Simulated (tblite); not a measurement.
## Run report: C₄H₉NOSi, geometry relaxation

C₄H₉NOSi, computed with GFN2-xTB geometry optimisation, gas phase (tblite 0.8.0).

It belongs to a series of runs on one base structure; here: H on C replaced by CHO.

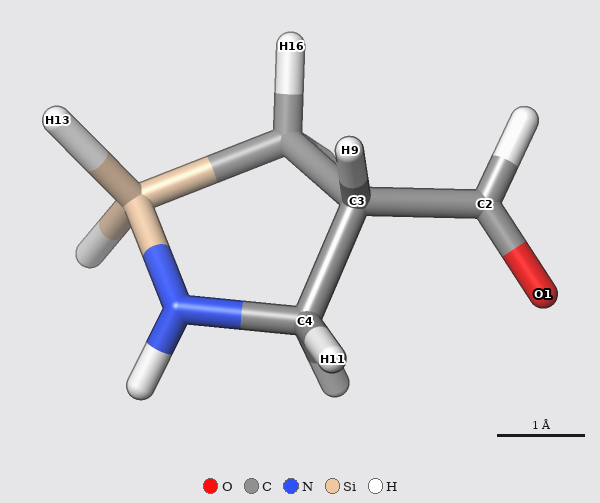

Fig. 1: The structure as given in the input (stick view, seen at a tilt; atoms are numbered from 1 in the order of the input).

Input:
```
{"job": {"kind": "relax", "xc": "GFN2-xTB", "basis": "xTB"}, "charge": 0, "multiplicity": 1}
O     -2.554100    -1.084300     1.033300
C     -2.166700    -0.106400     0.390400
C     -0.822500    -0.048700    -0.307000
C      0.052300    -1.263200    -0.016500
N      1.423300    -0.907200    -0.407300
Si     1.760900     0.772400    -0.208400
C     -0.047400     1.223800     0.111700
H     -2.796500     0.785000     0.286700
H     -1.034200    -0.003600    -1.387200
H      0.031200    -1.517200     1.066700
H     -0.291400    -2.155700    -0.560000
H      2.097300    -1.482900     0.085000
H      2.287100     1.322300    -1.463300
H      2.616700     0.930500     0.992500
H     -0.197500     1.447900     1.181200
H     -0.366100     2.096200    -0.450100
```

The first line tells a small driver script what to run in tblite; the rest is the geometry in Å.

Run on 1 CPU thread, shared host.

Command:
```bash
OMP_NUM_THREADS=1 python <driver script> task.json out
```

Log:
```
step      E/eV     max force
  0    -594.84060    2.462
  1    -594.86148    3.107
  2    -594.91831    0.533
  3    -594.93046    0.499
  4    -594.98445    0.326
  5    -594.99662    0.307
  6    -595.02145    0.227
  7    -595.02901    0.232
  8    -595.03713    0.209
  9    -595.04402    0.192
 10    -595.05104    0.185
 11    -595.05619    0.163
 12    -595.05940    0.158
 13    -595.06164    0.125
 14    -595.06340    0.107
 15    -595.06516    0.090
 16    -595.06613    0.064
 17    -595.06686    0.072
 18    -595.06740    0.061
 19    -595.06785    0.060
 20    -595.06825    0.060
 21    -595.06867    0.054
 22    -595.06912    0.072
 23    -595.06956    0.073
 24    -595.06992    0.048
 25    -595.07019    0.037
 26    -595.07043    0.037
 27    -595.07068    0.054
 28    -595.07096    0.061
 29    -595.07122    0.047
 30    -595.07142    0.034
 31    -595.07160    0.031
 32    -595.07178    0.034
 33    -595.07202    0.043
 34    -595.07232    0.042
 35    -595.07265    0.041
 36    -595.07298    0.046
 37    -595.07332    0.046
 38    -595.07367    0.040
 39    -595.07401    0.044
 40    -595.07429    0.043
 41    -595.07453    0.045
 42    -595.07477    0.045
 43    -595.07500    0.037
 44    -595.07520    0.031
 45    -595.07533    0.025
 46    -595.07542    0.022
 47    -595.07550    0.023
 48    -595.07557    0.020
 49    -595.07565    0.023
 50    -595.07571    0.026
 51    -595.07577    0.017
 52    -595.07581    0.014
 53    -595.07584    0.015
 54    -595.07590    0.019
 55    -595.07595    0.020
 56    -595.07601    0.016
 57    -595.07604    0.013
 58    -595.07607    0.012
 59    -595.07610    0.014
 60    -595.07612    0.011
 61    -595.07614    0.011
 62    -595.07615    0.008
```

Trajectory as extended XYZ (Å, eV, eV/Å), 14 of the 63 frames kept, from step=0 to step=62:
```
16
Properties=species:S:1:pos:R:3:forces:R:3 step=0 energy=-594.84060
O    -2.5541   -1.0843    1.0333    0.6060   1.9660  -1.1310
C    -2.1667   -0.1064    0.3904   -0.0810  -2.2640   0.9630
C    -0.8225   -0.0487   -0.3070   -0.4350   0.3910   0.2470
C     0.0523   -1.2632   -0.0165    0.4180  -0.1570   0.3880
N     1.4233   -0.9072   -0.4073   -0.0600  -0.3900   0.3940
Si    1.7609    0.7724   -0.2084    0.3360  -0.0200   0.1320
C    -0.0474    1.2238    0.1117   -0.2150   0.0660   0.2380
H    -2.7965    0.7850    0.2867   -0.0130   0.1340  -0.0160
H    -1.0342   -0.0036   -1.3872    0.1390   0.0560   0.1820
H     0.0312   -1.5172    1.0667   -0.2300   0.1900  -0.4400
H    -0.2914   -2.1557   -0.5600    0.1180   0.2360  -0.0020
H     2.0973   -1.4829    0.0850   -0.1680  -0.3020  -0.4330
H     2.2871    1.3223   -1.4633   -0.0030  -0.0300   0.1560
H     2.6167    0.9305    0.9925   -0.1170   0.2920  -0.2950
H    -0.1975    1.4479    1.1812   -0.0950  -0.1650  -0.4000
H    -0.3661    2.0962   -0.4501   -0.1980  -0.0010   0.0170
16
Properties=species:S:1:pos:R:3:forces:R:3 step=5 energy=-594.99662
O    -2.5566   -1.0588    1.0336    0.0600  -0.0840  -0.0080
C    -2.1479   -0.1334    0.3880    0.0050  -0.0350   0.2080
C    -0.8144   -0.0410   -0.2856   -0.0590  -0.0130  -0.1700
C     0.0648   -1.2499   -0.0012   -0.0160  -0.1580   0.1020
N     1.4284   -0.9190   -0.3562    0.1390  -0.0910   0.0540
Si    1.7658    0.7543   -0.1976   -0.0370   0.2010   0.0020
C    -0.0543    1.2280    0.1068    0.0470   0.0390   0.1140
H    -2.7626    0.7744    0.2777   -0.0760   0.2180  -0.1110
H    -1.0114    0.0101   -1.3550   -0.0200  -0.0050  -0.2810
H    -0.0162   -1.4991    1.0564   -0.0710  -0.0840   0.2720
H    -0.2702   -2.1179   -0.5673   -0.0630  -0.1400  -0.1370
H     2.0934   -1.5828    0.0121   -0.0690  -0.1170  -0.2290
H     2.2906    1.3156   -1.4371    0.0330  -0.0120  -0.0760
H     2.6142    1.0026    0.9581    0.1240   0.2430   0.1400
H    -0.2251    1.4305    1.1602    0.0190   0.0680   0.1550
H    -0.4062    2.0953   -0.4453   -0.0160  -0.0270  -0.0350
16
Properties=species:S:1:pos:R:3:forces:R:3 step=10 energy=-595.05104
O    -2.5411   -1.0526    1.0396   -0.0130   0.1610  -0.0160
C    -2.1416   -0.1246    0.3897   -0.0300  -0.1180  -0.0400
C    -0.8125   -0.0498   -0.2985    0.0290   0.0300   0.0310
C     0.0585   -1.2680    0.0199   -0.0630   0.0760  -0.0390
N     1.4298   -0.9172   -0.2952    0.0030  -0.0030   0.0310
Si    1.7767    0.7615   -0.1737   -0.0790   0.0220  -0.0290
C    -0.0599    1.2228    0.1241    0.1440  -0.0230  -0.0410
H    -2.7502    0.7930    0.2602   -0.0400  -0.0070   0.0220
H    -0.9981    0.0089   -1.3814    0.0670  -0.0500   0.1520
H    -0.0607   -1.5171    1.0853   -0.0250  -0.0620  -0.1160
H    -0.2632   -2.1257   -0.5816    0.0480  -0.0170   0.0960
H     2.0802   -1.6648   -0.1023   -0.0300   0.1520  -0.1020
H     2.2981    1.3026   -1.4407   -0.0590  -0.0990   0.1160
H     2.6343    1.1217    0.9615   -0.0380   0.0610  -0.0260
H    -0.2345    1.4373    1.1816   -0.0030  -0.0770  -0.0920
H    -0.4235    2.0810   -0.4407    0.0890  -0.0450   0.0550
16
Properties=species:S:1:pos:R:3:forces:R:3 step=14 energy=-595.06340
O    -2.5414   -1.0360    1.0454   -0.0700  -0.0400   0.0390
C    -2.1434   -0.1210    0.3801   -0.0010   0.0840   0.0660
C    -0.8095   -0.0505   -0.2963   -0.0230  -0.0330   0.0220
C     0.0522   -1.2691    0.0229    0.0460  -0.0450   0.0370
N     1.4232   -0.9089   -0.2716    0.0170  -0.0100  -0.0460
Si    1.7771    0.7637   -0.1627    0.0290  -0.0090   0.0380
C    -0.0498    1.2148    0.1267   -0.0760   0.0060   0.0060
H    -2.7532    0.7969    0.2560   -0.0130   0.0090  -0.0600
H    -0.9840   -0.0003   -1.3753    0.0230   0.0060  -0.0410
H    -0.0786   -1.5354    1.0789   -0.0130  -0.0110   0.0580
H    -0.2545   -2.1340   -0.5727    0.0120   0.0070  -0.0460
H     2.0750   -1.6660   -0.1575    0.0440   0.0400  -0.0300
H     2.2926    1.2829   -1.4304    0.0120  -0.0190  -0.0390
H     2.6324    1.1717    0.9581   -0.0410   0.0030  -0.0070
H    -0.2348    1.4281    1.1789    0.0100  -0.0530   0.0430
H    -0.4110    2.0722   -0.4329    0.0440   0.0650  -0.0390
16
Properties=species:S:1:pos:R:3:forces:R:3 step=19 energy=-595.06785
O    -2.5549   -1.0247    1.0537   -0.0130   0.0260   0.0220
C    -2.1481   -0.1149    0.3849   -0.0190  -0.0260  -0.0170
C    -0.8123   -0.0555   -0.2918    0.0150   0.0160   0.0040
C     0.0535   -1.2749    0.0291    0.0140   0.0050  -0.0070
N     1.4213   -0.9067   -0.2729    0.0270   0.0020   0.0000
Si    1.7761    0.7640   -0.1581   -0.0120   0.0200  -0.0260
C    -0.0536    1.2119    0.1294    0.0400   0.0010   0.0180
H    -2.7574    0.8004    0.2429    0.0050   0.0200  -0.0350
H    -0.9759   -0.0055   -1.3736   -0.0230  -0.0080   0.0070
H    -0.0823   -1.5458    1.0848    0.0320   0.0030   0.0010
H    -0.2475   -2.1355   -0.5761   -0.0080  -0.0010  -0.0050
H     2.0862   -1.6555   -0.1838   -0.0030  -0.0140  -0.0070
H     2.2927    1.2691   -1.4336    0.0060  -0.0130   0.0040
H     2.6238    1.1900    0.9605   -0.0210  -0.0080   0.0040
H    -0.2335    1.4144    1.1852   -0.0140   0.0130  -0.0050
H    -0.3955    2.0781   -0.4330   -0.0260  -0.0340   0.0420
16
Properties=species:S:1:pos:R:3:forces:R:3 step=24 energy=-595.06992
O    -2.5681   -1.0073    1.0656    0.0160   0.0200  -0.0100
C    -2.1528   -0.1128    0.3820    0.0310   0.0310   0.0190
C    -0.8110   -0.0589   -0.2866   -0.0050  -0.0130   0.0030
C     0.0596   -1.2764    0.0304   -0.0120   0.0000  -0.0040
N     1.4271   -0.9061   -0.2743   -0.0230  -0.0040  -0.0160
Si    1.7758    0.7659   -0.1620   -0.0060  -0.0120   0.0110
C    -0.0522    1.2079    0.1374   -0.0320  -0.0030  -0.0080
H    -2.7556    0.8050    0.2188   -0.0010  -0.0180  -0.0280
H    -0.9798   -0.0099   -1.3683    0.0170   0.0080   0.0120
H    -0.0694   -1.5490    1.0867    0.0110  -0.0060  -0.0160
H    -0.2448   -2.1334   -0.5789    0.0120  -0.0140   0.0240
H     2.0927   -1.6562   -0.2003   -0.0180   0.0040   0.0010
H     2.2975    1.2591   -1.4390    0.0010   0.0110   0.0030
H     2.6103    1.1962    0.9635    0.0140   0.0020   0.0070
H    -0.2368    1.4114    1.1920    0.0250  -0.0180   0.0140
H    -0.4000    2.0736   -0.4194   -0.0300   0.0110  -0.0110
16
Properties=species:S:1:pos:R:3:forces:R:3 step=29 energy=-595.07122
O    -2.5711   -0.9898    1.0751    0.0090   0.0010   0.0370
C    -2.1509   -0.1055    0.3819   -0.0310  -0.0210  -0.0280
C    -0.8100   -0.0618   -0.2829    0.0010  -0.0010  -0.0110
C     0.0609   -1.2786    0.0304    0.0140  -0.0070   0.0110
N     1.4247   -0.9052   -0.2840    0.0060   0.0100  -0.0170
Si    1.7729    0.7666   -0.1623    0.0190   0.0060   0.0050
C    -0.0553    1.2067    0.1410    0.0170  -0.0020   0.0020
H    -2.7556    0.8054    0.1927   -0.0080   0.0090  -0.0030
H    -0.9771   -0.0107   -1.3637    0.0140   0.0030  -0.0270
H    -0.0568   -1.5535    1.0862   -0.0170   0.0080   0.0270
H    -0.2413   -2.1395   -0.5739   -0.0170  -0.0010  -0.0030
H     2.0910   -1.6543   -0.2089    0.0030  -0.0020  -0.0010
H     2.2997    1.2566   -1.4388   -0.0070   0.0150   0.0150
H     2.6053    1.1979    0.9671   -0.0040  -0.0100  -0.0170
H    -0.2302    1.4029    1.1992    0.0000  -0.0040  -0.0060
H    -0.4136    2.0718   -0.4117    0.0000  -0.0030   0.0170
16
Properties=species:S:1:pos:R:3:forces:R:3 step=33 energy=-595.07202
O    -2.5693   -0.9772    1.0886    0.0070   0.0210  -0.0090
C    -2.1543   -0.1052    0.3764    0.0290   0.0140   0.0290
C    -0.8101   -0.0643   -0.2844   -0.0060  -0.0050  -0.0110
C     0.0622   -1.2804    0.0321   -0.0160   0.0130  -0.0110
N     1.4234   -0.9046   -0.2944    0.0000  -0.0220   0.0210
Si    1.7730    0.7670   -0.1624   -0.0220  -0.0140  -0.0120
C    -0.0554    1.2047    0.1430   -0.0190  -0.0190   0.0040
H    -2.7581    0.8050    0.1762   -0.0140  -0.0300  -0.0100
H    -0.9707   -0.0104   -1.3666    0.0150  -0.0110  -0.0020
H    -0.0524   -1.5527    1.0906    0.0010   0.0300  -0.0240
H    -0.2429   -2.1430   -0.5696   -0.0050   0.0120   0.0170
H     2.0907   -1.6524   -0.2125    0.0060   0.0030  -0.0080
H     2.2995    1.2610   -1.4356    0.0030   0.0200  -0.0100
H     2.6039    1.1951    0.9670    0.0120  -0.0030   0.0090
H    -0.2254    1.3960    1.2026   -0.0150  -0.0080   0.0060
H    -0.4216    2.0705   -0.4033    0.0220  -0.0010   0.0100
16
Properties=species:S:1:pos:R:3:forces:R:3 step=38 energy=-595.07367
O    -2.5607   -0.9405    1.1221    0.0340  -0.0080   0.0100
C    -2.1537   -0.0985    0.3704   -0.0180  -0.0070  -0.0260
C    -0.8102   -0.0696   -0.2908    0.0110   0.0080   0.0060
C     0.0616   -1.2809    0.0328    0.0200  -0.0110   0.0060
N     1.4210   -0.9077   -0.3071    0.0100   0.0230   0.0060
Si    1.7686    0.7643   -0.1656    0.0330   0.0140   0.0140
C    -0.0592    1.1952    0.1512    0.0180   0.0240   0.0070
H    -2.7697    0.7928    0.1305   -0.0070   0.0050  -0.0170
H    -0.9512   -0.0148   -1.3751   -0.0390   0.0080   0.0030
H    -0.0443   -1.5373    1.0944   -0.0070   0.0020   0.0210
H    -0.2495   -2.1494   -0.5549    0.0020  -0.0210  -0.0070
H     2.0929   -1.6521   -0.2300   -0.0170  -0.0090  -0.0050
H     2.2987    1.2782   -1.4306   -0.0210  -0.0080  -0.0010
H     2.6024    1.1891    0.9662   -0.0140  -0.0210  -0.0150
H    -0.2240    1.3728    1.2139   -0.0210  -0.0210   0.0140
H    -0.4302    2.0674   -0.3796    0.0170   0.0230  -0.0170
16
Properties=species:S:1:pos:R:3:forces:R:3 step=43 energy=-595.07500
O    -2.5422   -0.9194    1.1437   -0.0080   0.0110  -0.0030
C    -2.1528   -0.0959    0.3624    0.0100  -0.0070   0.0230
C    -0.8084   -0.0698   -0.2966   -0.0080   0.0140  -0.0070
C     0.0627   -1.2807    0.0347   -0.0180   0.0190   0.0010
N     1.4210   -0.9071   -0.3092   -0.0100  -0.0120   0.0000
Si    1.7699    0.7641   -0.1647   -0.0280  -0.0030  -0.0030
C    -0.0588    1.1931    0.1572    0.0000  -0.0070  -0.0080
H    -2.7810    0.7809    0.0980    0.0020  -0.0290  -0.0110
H    -0.9494   -0.0145   -1.3804   -0.0020   0.0120  -0.0060
H    -0.0441   -1.5248    1.1000    0.0050  -0.0050  -0.0090
H    -0.2508   -2.1556   -0.5442    0.0240   0.0180   0.0060
H     2.0890   -1.6557   -0.2440    0.0090  -0.0050  -0.0010
H     2.2900    1.2890   -1.4291   -0.0140  -0.0130  -0.0050
H     2.6040    1.1809    0.9652    0.0240   0.0000   0.0280
H    -0.2310    1.3527    1.2225    0.0090   0.0170  -0.0230
H    -0.4257    2.0717   -0.3679    0.0060  -0.0100   0.0190
16
Properties=species:S:1:pos:R:3:forces:R:3 step=48 energy=-595.07557
O    -2.5361   -0.9027    1.1598    0.0000  -0.0090   0.0170
C    -2.1523   -0.0946    0.3604    0.0010   0.0020  -0.0160
C    -0.8089   -0.0692   -0.2994    0.0060  -0.0140   0.0050
C     0.0627   -1.2782    0.0352    0.0130  -0.0090  -0.0050
N     1.4202   -0.9072   -0.3148    0.0120  -0.0010   0.0030
Si    1.7687    0.7634   -0.1635    0.0140  -0.0030   0.0090
C    -0.0588    1.1910    0.1599   -0.0070   0.0030   0.0030
H    -2.7882    0.7677    0.0720   -0.0200   0.0020  -0.0030
H    -0.9488   -0.0114   -1.3837    0.0060   0.0030   0.0110
H    -0.0393   -1.5184    1.1017   -0.0090   0.0040  -0.0050
H    -0.2477   -2.1566   -0.5382   -0.0090   0.0010  -0.0120
H     2.0889   -1.6558   -0.2504   -0.0090   0.0060   0.0000
H     2.2817    1.2910   -1.4294   -0.0030  -0.0060  -0.0010
H     2.6064    1.1716    0.9694    0.0020   0.0000  -0.0040
H    -0.2307    1.3448    1.2252    0.0070   0.0120   0.0140
H    -0.4254    2.0736   -0.3567   -0.0060   0.0090  -0.0140
16
Properties=species:S:1:pos:R:3:forces:R:3 step=52 energy=-595.07581
O    -2.5329   -0.8984    1.1661    0.0120   0.0010  -0.0020
C    -2.1527   -0.0956    0.3592   -0.0040   0.0000   0.0070
C    -0.8083   -0.0693   -0.2995   -0.0020   0.0110   0.0050
C     0.0634   -1.2783    0.0343   -0.0080   0.0040   0.0030
N     1.4213   -0.9071   -0.3131   -0.0060   0.0000   0.0010
Si    1.7700    0.7630   -0.1604   -0.0090   0.0020  -0.0060
C    -0.0587    1.1917    0.1614    0.0040   0.0010   0.0050
H    -2.7941    0.7611    0.0645   -0.0030  -0.0050  -0.0070
H    -0.9471   -0.0093   -1.3835    0.0050   0.0020   0.0030
H    -0.0416   -1.5163    1.1009    0.0000  -0.0140   0.0000
H    -0.2472   -2.1565   -0.5397   -0.0020   0.0070  -0.0050
H     2.0879   -1.6575   -0.2547    0.0070  -0.0020   0.0040
H     2.2770    1.2886   -1.4295    0.0070   0.0010   0.0000
H     2.6099    1.1713    0.9706    0.0000  -0.0010  -0.0050
H    -0.2293    1.3467    1.2271   -0.0040   0.0050  -0.0020
H    -0.4251    2.0747   -0.3562    0.0040  -0.0110  -0.0010
16
Properties=species:S:1:pos:R:3:forces:R:3 step=57 energy=-595.07604
O    -2.5261   -0.8953    1.1733   -0.0080   0.0050   0.0070
C    -2.1534   -0.0961    0.3594    0.0090  -0.0030  -0.0010
C    -0.8081   -0.0668   -0.2973    0.0050  -0.0070  -0.0040
C     0.0624   -1.2774    0.0340    0.0020  -0.0050   0.0000
N     1.4208   -0.9074   -0.3127    0.0000  -0.0010   0.0040
Si    1.7695    0.7627   -0.1601    0.0060  -0.0020  -0.0020
C    -0.0579    1.1931    0.1641   -0.0010   0.0030  -0.0040
H    -2.8027    0.7512    0.0544    0.0030  -0.0080   0.0020
H    -0.9441   -0.0054   -1.3814   -0.0030   0.0030  -0.0030
H    -0.0431   -1.5197    1.0995    0.0000  -0.0090   0.0000
H    -0.2492   -2.1526   -0.5440   -0.0060  -0.0020  -0.0020
H     2.0887   -1.6569   -0.2527   -0.0120   0.0040   0.0040
H     2.2753    1.2874   -1.4300    0.0060   0.0050  -0.0010
H     2.6129    1.1669    0.9694    0.0000   0.0050  -0.0020
H    -0.2292    1.3517    1.2290   -0.0040  -0.0010   0.0000
H    -0.4236    2.0734   -0.3574    0.0010   0.0130   0.0020
16
Properties=species:S:1:pos:R:3:forces:R:3 step=62 energy=-595.07615
O    -2.5238   -0.8895    1.1801    0.0050   0.0020   0.0020
C    -2.1527   -0.0966    0.3593   -0.0060   0.0000   0.0040
C    -0.8073   -0.0669   -0.2968   -0.0050   0.0010   0.0000
C     0.0620   -1.2782    0.0341   -0.0010   0.0010  -0.0030
N     1.4203   -0.9075   -0.3111    0.0000   0.0040   0.0000
Si    1.7698    0.7626   -0.1602    0.0010   0.0020   0.0020
C    -0.0577    1.1936    0.1653   -0.0010  -0.0020  -0.0010
H    -2.8054    0.7448    0.0464    0.0000   0.0030  -0.0010
H    -0.9424   -0.0037   -1.3810   -0.0040  -0.0040  -0.0010
H    -0.0438   -1.5236    1.0990   -0.0020   0.0000  -0.0040
H    -0.2508   -2.1519   -0.5458    0.0030  -0.0010  -0.0030
H     2.0871   -1.6577   -0.2547    0.0050  -0.0040   0.0050
H     2.2765    1.2880   -1.4299    0.0010   0.0000   0.0030
H     2.6138    1.1689    0.9683   -0.0020   0.0010  -0.0020
H    -0.2300    1.3516    1.2302    0.0040  -0.0020  -0.0010
H    -0.4232    2.0750   -0.3554    0.0020  -0.0010   0.0010
```

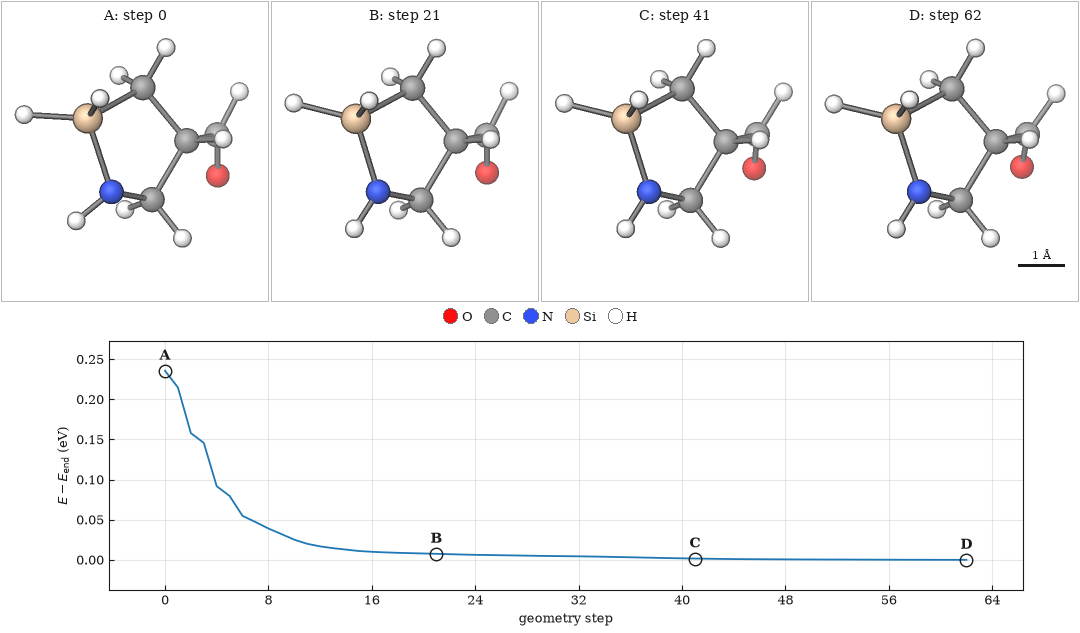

Fig. 2: Frames of the relaxation (ball-and-stick view, seen at a tilt) above the curves, on which the letters mark them (steps are counted from 0).

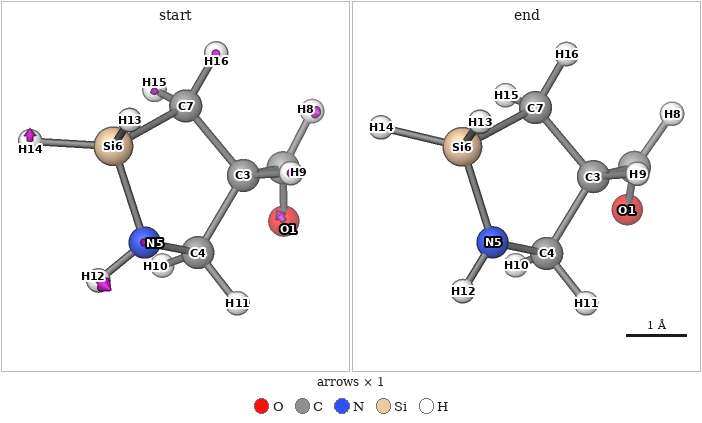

Fig. 3: Before (left) and after (right) the relaxation, at one scale (ball-and-stick view, seen at a tilt). The pink arrows give the displacements, at true length. The atom that moves furthest after the best rigid fit is H12 (0.38 Å). Largest moves by element: H 0.38 Å, O 0.25 Å, N 0.09 Å, C 0.06 Å, Si 0.05 Å. Distances before and after: O1–C2 1.233 → 1.200 Å, C4–N5 1.469 → 1.450 Å, C2–C3 1.515 → 1.497 Å, Si6–H14 1.483 → 1.467 Å. Among the angles that change: Si6–N5–H12 111.5° → 126.0°, N5–Si6–H14 108.1° → 117.1°, H13–Si6–H14 116.5° → 111.6°. The energy falls by 0.236 eV in 62 geometry steps. The largest force component goes from 2.3 to 0.006 eV/Å. (Atoms are counted from 1 in the order of the input.)

Summary:

```json
{"quantity": "outcome", "value": "converged"}
{"quantity": "total energy", "value": "−595.0761 eV"}
{"quantity": "wall time", "value": "1.1 s"}
{"quantity": "peak memory", "value": "0.18 GiB"}
```

Hardware: one thread of AMD EPYC. The machine was shared with other jobs.
